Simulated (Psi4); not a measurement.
# Single-point calculation of C2H3F2N

System: C2H3F2N, SMILES N=CC(F)F.
Method: TPSSh/6-311+G**, RKS (Psi4 1.11).

The geometry comes from this level: PBE0-D4/def2-TZVP.

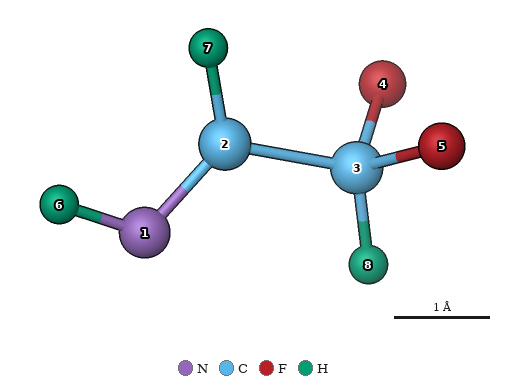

Fig. 1: The structure (ball-and-stick view, seen at a tilt; atoms are numbered from 1 in the order of the input). Bond lengths as drawn: C–C 1.50 Å, C–F 1.36 Å, C–H 1.09 to 1.10 Å, C–N 1.26 Å and H–N 1.02 Å.

### Input file (job.inp)
```
memory 1600 MB

molecule {
  N     -1.229500     0.897500     0.254300
  C     -0.122600     0.523100    -0.212900
  C      0.420700    -0.818600     0.184300
  F      0.610900    -1.571800    -0.927900
  F      1.633400    -0.654800     0.770100
  H     -1.485900     1.822100    -0.090500
  H      0.510600     1.092100    -0.903800
  H     -0.245200    -1.346800     0.870500
  symmetry c1
}

set {
  basis 6-311+G**
  reference rks
  scf_type df
  guess modhuckel
}

E, wfn = energy("tpssh", return_wfn=True)
print_variables()
```

Launched with:
```bash
psi4 -n 1 job.inp job.out
```

### Log
```
Psi4 1.11 release

   => Loading Basis Set <=

    Name: 6-311+G**
    Role: ORBITAL
    Keyword: BASIS

         ---------------------------------------------------------
                                   SCF
                              RKS Reference
                        1 Threads,   1525 MiB Core
         ---------------------------------------------------------

  ==> Geometry <==

    Molecular point group: c1
    Full point group: C1

    Geometry (in Angstrom), charge = 0, multiplicity = 1:

       Center              X                  Y                   Z               Mass
    ------------   -----------------  -----------------  -----------------  -----------------
         N           -1.580895940199     1.298652550870     0.253097001712    14.003074004430
         C           -0.473995940199     0.924252550870    -0.214102998288    12.000000000000
         C            0.069304059801    -0.417447449130     0.183097001712    12.000000000000
         F            0.259504059801    -1.170647449130    -0.929102998288    18.998403162730
         F            1.282004059801    -0.253647449130     0.768897001712    18.998403162730
         H           -1.837295940199     2.223252550870    -0.091702998288     1.007825032230
         H            0.159204059801     1.493252550870    -0.905002998288     1.007825032230
         H           -0.596595940199    -0.945647449130     0.869297001712     1.007825032230

  Running in c1 symmetry.

  Rotational constants: A =      0.31259  B =      0.12853  C =      0.10044 [cm^-1]
  Rotational constants: A =   9371.13551  B =   3853.24902  C =   3011.03950 [MHz]
  Nuclear repulsion =  175.605467951606755

  Charge       = 0
  Multiplicity = 1
  Electrons    = 40
  Nalpha       = 20
  Nbeta        = 20

  ==> Algorithm <==

  SCF Algorithm Type is DF.
  DIIS enabled.
  MOM disabled.
  Fractional occupation disabled.
  Guess Type is MODHUCKEL.
  Energy threshold   = 1.00e-06
  Density threshold  = 1.00e-06
  Integral threshold = 1.00e-12

  ==> Primary Basis <==

  Basis Set: 6-311+G**
    Blend: 6-311+G**
    Number of shells: 62
    Number of basis functions: 128
    Number of Cartesian functions: 133
    Spherical Harmonics?: true
    Max angular momentum: 2

  ==> DFT Potential <==

   => LibXC <=

    Version 7.1.2

   => Composite Functional: TPSSH <=

    TPSSh Hyb-GGA Exchange-Correlation Functional

    Deriv               =              1
    GGA                 =           TRUE
    Meta                =           TRUE

    Exchange Hybrid     =           TRUE
    MP2 Hybrid          =          FALSE

   => Exchange Functionals <=

    0.9000   Tao, Perdew, Staroverov & Scuseria

   => Exact (HF) Exchange <=

    0.1000               HF

   => Correlation Functionals <=

    1.0000   Tao, Perdew, Staroverov & Scuseria

   => LibXC Density Thresholds  <==

    XC_HYB_MGGA_XC_TPSSH:  1.00E-15

   => Molecular Quadrature <=

    Radial Scheme          =       TREUTLER
    Pruning Scheme         =           NONE
    Nuclear Scheme         =       TREUTLER

    Blocking Scheme        =         OCTREE
    BS radius alpha        =              1
    Pruning alpha          =              1
    Radial Points          =             75
    Spherical Points       =            302
    Total Points           =         174090
    Total Blocks           =           1372
    Max Points             =            256
    Max Functions          =            124
    Weights Tolerance      =       1.00E-15

   => Loading Basis Set <=

    Name: (6-311+G** AUX)
    Role: JKFIT
    Keyword: DF_BASIS_SCF

  ==> Integral Setup <==

  DFHelper Memory: AOs need 0.079 GiB; user supplied 0.079 GiB.
  SCF_SUBTYPE=INCORE selected. In-core MEM_DF algorithm will be used.
  Using in-core AOs.

  ==> MemDFJK: Density-Fitted J/K Matrices <==

    J tasked:                   Yes
    K tasked:                   Yes
    wK tasked:                   No
    Memory [MiB]:                80
    Algorithm:                 Core
    Schwarz Cutoff:           1E-12
    Mask sparsity (%):       2.7466
    Fitting Condition:        1E-10

   => Auxiliary Basis Set <=

  Basis Set: (6-311+G** AUX)
    Blend: HEAVY-AUG-CC-PVTZ-JKFIT
    Number of shells: 180
    Number of basis functions: 610
    Number of Cartesian functions: 760
    Spherical Harmonics?: true
    Max angular momentum: 4

  Cached 50.0% of DFT collocation blocks in 0.645 [GiB].

  Minimum eigenvalue in the overlap matrix is 1.2571680873E-04.
  Reciprocal condition number of the overlap matrix is 1.4217840331E-05.
    Using symmetric orthogonalization.

  ==> Pre-Iterations <==

   -------------------------------------------------------
    Irrep   Nso     Nmo     Nalpha   Nbeta   Ndocc  Nsocc
   -------------------------------------------------------
     A        128     128      20      20      20       0
   -------------------------------------------------------
    Total     128     128      20      20      20       0
   -------------------------------------------------------

  ==> Iterations <==

                           Total Energy        Delta E     RMS |[F,P]|

   @DF-RKS iter   1:  -331.07054807275017   -3.31071e+02   1.65753e-02 DIIS/ADIIS
   @DF-RKS iter   2:  -330.49096062137886    5.79587e-01   1.85144e-02 DIIS/ADIIS
   @DF-RKS iter   3:  -332.23312773697751   -1.74217e+00   6.99150e-03 DIIS/ADIIS
   @DF-RKS iter   4:  -332.44428341722903   -2.11156e-01   3.42344e-03 DIIS/ADIIS
   @DF-RKS iter   5:  -332.51206050868433   -6.77771e-02   1.53758e-03 DIIS/ADIIS
   @DF-RKS iter   6:  -332.52688816436859   -1.48277e-02   3.18536e-04 DIIS/ADIIS
   @DF-RKS iter   7:  -332.52752710678760   -6.38942e-04   5.64352e-05 DIIS
   @DF-RKS iter   8:  -332.52754935200340   -2.22452e-05   7.31397e-06 DIIS
   @DF-RKS iter   9:  -332.52754967300478   -3.21001e-07   3.07318e-06 DIIS
   @DF-RKS iter  10:  -332.52754974417593   -7.11711e-08   4.19050e-07 DIIS
  Energy and wave function converged.

  ==> Post-Iterations <==

   Electrons on quadrature grid:
      Ntotal   =   39.9999848487 ; deviation = -1.515e-05

    Orbital Energies [Eh]
    ---------------------

    Doubly Occupied:

       1A    -24.619983     2A    -24.619956     3A    -14.272682
       4A    -10.284695     5A    -10.187214     6A     -1.248779
       7A     -1.189577     8A     -0.924608     9A     -0.728301
      10A     -0.614358    11A     -0.560636    12A     -0.540159
      13A     -0.497886    14A     -0.494260    15A     -0.417632
      16A     -0.406794    17A     -0.394148    18A     -0.348431
      19A     -0.347474    20A     -0.284143

    Virtual:

      21A     -0.065444    22A     -0.002066    23A      0.023857
      24A      0.033708    25A      0.053884    26A      0.069501
      27A      0.070842    28A      0.084460    29A      0.118866
      30A      0.131878    31A      0.139265    32A      0.147424
      33A      0.147825    34A      0.180074    35A      0.182943
      36A      0.199755    37A      0.225871    38A      0.244628
      39A      0.247748    40A      0.268272    41A      0.283445
      42A      0.306778    43A      0.323643    44A      0.337800
      45A      0.352280    46A      0.367545    47A      0.393003
      48A      0.393630    49A      0.471042    50A      0.528689
      51A      0.537801    52A      0.544024    53A      0.596774
      54A      0.615373    55A      0.651001    56A      0.673900
      57A      0.716687    58A      0.785237    59A      0.802423
      60A      0.826735    61A      0.872124    62A      0.975047
      63A      0.989731    64A      1.116473    65A      1.137622
      66A      1.196970    67A      1.276001    68A      1.324957
      69A      1.346379    70A      1.367950    71A      1.388881
      72A      1.420942    73A      1.422874    74A      1.473530
      75A      1.532751    76A      1.570441    77A      1.609583
      78A      1.621966    79A      1.741217    80A      1.744047
      81A      1.795893    82A      1.850058    83A      1.856918
      84A      1.939396    85A      1.973363    86A      1.989308
      87A      2.054819    88A      2.252703    89A      2.359348
      90A      2.418686    91A      2.486927    92A      2.541623
      93A      2.592155    94A      2.665443    95A      2.751447
      96A      2.800275    97A      2.806299    98A      2.906463
      99A      2.933707   100A      2.968581   101A      3.162860
     102A      3.369393   103A      3.597280   104A      3.686650
     105A      3.751426   106A      3.761805   107A      3.810101
     108A      3.827736   109A      3.886650   110A      3.913927
     111A      4.033506   112A      4.164127   113A      4.243903
     114A      4.361745   115A      4.728450   116A      4.887788
     117A      4.892858   118A      6.307626   119A      6.308510
     120A      6.350028   121A      6.364407   122A      6.546144
     123A      6.717669   124A     23.772064   125A     24.005512
     126A     35.765184   127A     66.964696   128A     67.010953

    Final Occupation by Irrep:
              A
    DOCC [    20 ]
    NA   [    20 ]
    NB   [    20 ]

  @DF-RKS Final Energy:  -332.52754974417593

   => Energetics <=

    Nuclear Repulsion Energy =            175.6054679516067552
    One-Electron Energy =                -805.6570903865087985
    Two-Electron Energy =                 333.5356255949810134
    DFT Exchange-Correlation Energy =     -36.0115529042549127
    Empirical Dispersion Energy =           0.0000000000000000
    VV10 Nonlocal Energy =                  0.0000000000000000
    Total Energy =                       -332.5275497441759285

Computation Completed

Properties will be evaluated at   0.000000,   0.000000,   0.000000 [a0]

Properties computed using the SCF density matrix

 Multipole Moments:

 ------------------------------------------------------------------------------------
     Multipole            Electronic (a.u.)      Nuclear  (a.u.)        Total (a.u.)
 ------------------------------------------------------------------------------------

 L = 1.  Multiply by 2.5417464519 to convert [e a0] to [Debye]
 Dipole X            :          3.3625324           -3.5820469           -0.2195146
 Dipole Y            :         -3.2457882            3.9374372            0.6916490
 Dipole Z            :         -0.2739103            0.0309538           -0.2429564
 Magnitude           :                                                    0.7652404

 ------------------------------------------------------------------------------------

	total time  =         15 seconds =       0.25 minutes

  Variable Map:
  ----------------------------------------------------------------------------
  "CURRENT ENERGY"              =>    -332.527549744176
  "CURRENT REFERENCE ENERGY"    =>    -332.527549744176
  "DD SOLVATION ENERGY"         =>       0.000000000000
  "DFT FUNCTIONAL TOTAL ENERGY" =>    -332.527549744176
  "DFT TOTAL ENERGY"            =>    -332.527549744176
  "DFT VV10 ENERGY"             =>       0.000000000000
  "DFT XC ENERGY"               =>     -36.011552904255
  "GRID ELECTRONS ALPHA"        =>      19.999992424327
  "GRID ELECTRONS BETA"         =>      19.999992424327
  "GRID ELECTRONS TOTAL"        =>      39.999984848654
  "NUCLEAR REPULSION ENERGY"    =>     175.605467951607
  "ONE-ELECTRON ENERGY"         =>    -805.657090386509
  "PCM POLARIZATION ENERGY"     =>       0.000000000000
  "PE ENERGY"                   =>       0.000000000000
  "SCF ITERATION ENERGY"        =>    -332.527549744176
  "SCF ITERATIONS"              =>      10.000000000000
  "SCF TOTAL ENERGY"            =>    -332.527549744176
  "TWO-ELECTRON ENERGY"         =>     333.535625594981
  "XC GRID RADIAL POINTS"       =>      75.000000000000
  "XC GRID SPHERICAL POINTS"    =>     302.000000000000
  "XC GRID TOTAL POINTS"        =>  174090.000000000000

  Array Variable Map:
  ----------------------------------------------------------------------------
  "CURRENT DIPOLE"              =>      -0.219514577559 ... -0.242956437847 1 by 3
  "SCF DIPOLE"                  =>      -0.219514577559 ... -0.242956437847 1 by 3
  "SCF TOTAL ENERGIES"          =>    -331.070548072750 ... -332.527549744176 1 by 10

    Psi4 run time: 0:00:15.57
```

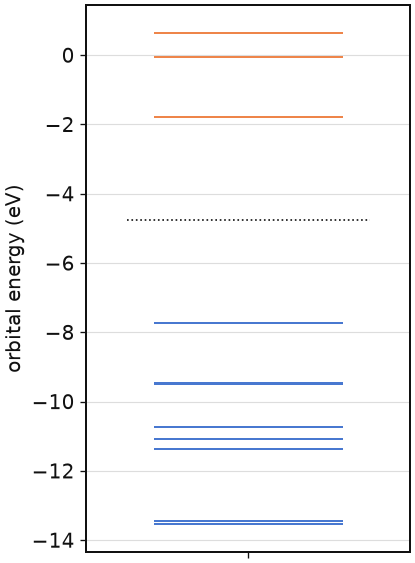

Fig. 2: Orbital energies near the frontier; the dotted line parts filled from empty levels, and levels within 0.02 eV of each other stand side by side. Highest filled −7.73 eV, lowest empty −1.78 eV, 5.95 eV apart.

### Key numbers

| quantity | value |
| --- | --- |
| outcome | converged |
| total energy | −332.527550 hartree |
| basis functions | 128 |
| HOMO | −7.73 eV |
| LUMO | −1.78 eV |
| dipole moment | 1.95 D |
| hardware | 1 thread of Intel Xeon (Sapphire Rapids), 16 GiB of memory available, shared host |
| wall time | 17 s |
| peak memory | 0.94 GiB |
